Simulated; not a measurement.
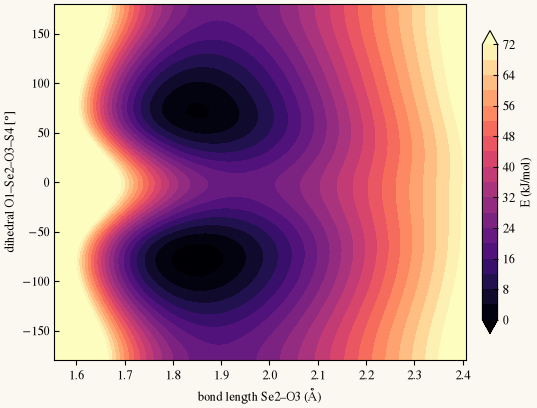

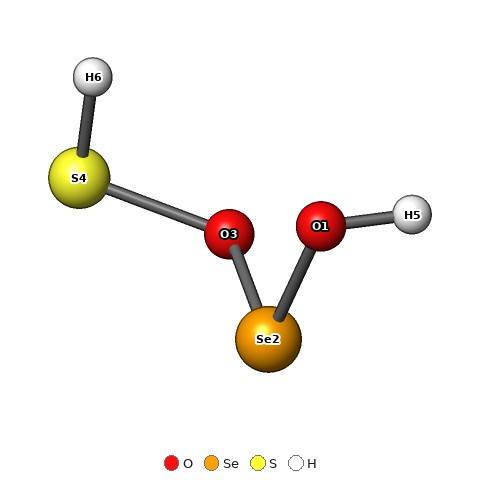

Energy landscape of H2O2SSe, SMILES O[Se]OS. 
- The first coordinate is: bond length Se2–O3; the second: dihedral O1–Se2–O3–S4.
- Nothing is relaxed (all other coordinates rigid).
- The scan uses an 11 × 12 grid.
- Points are written as (first, second).
- Energies: kJ/mol, counted from the lowest grid point.
- The calculation used an electronic-structure code, RKS PBE-D4/def2-TZVP.

In the figure: filled contours, one colour for all values above the top of the scale. Between grid points the surface is interpolated. The second picture is the structure at the lowest point.

Describe this landscape.

The lowest grid point is at (1.810 Å, −90°). The bottom of the well lies between grid points, at about (1.848 Å, −80°), about 2 kJ/mol lower on the interpolated surface. There is a further well near (1.895 Å, 60°) (1.5 kJ/mol above the lowest at that grid point). The highest grid point, (1.554 Å, 0°), lies 192 kJ/mol above the lowest. On the interpolated surface the easiest way out of the lowest well to the well at about (1.85 Å, 70°) passes a barrier of about 24 kJ/mol, counted from the interpolated bottom of the well. Round the minimum the two coordinates are weakly coupled (coupling −0.05 in units of the two stiffnesses).

The whole map (132 points run) took 9.3 min on 1 thread of Arm Neoverse V2, on a shared host.
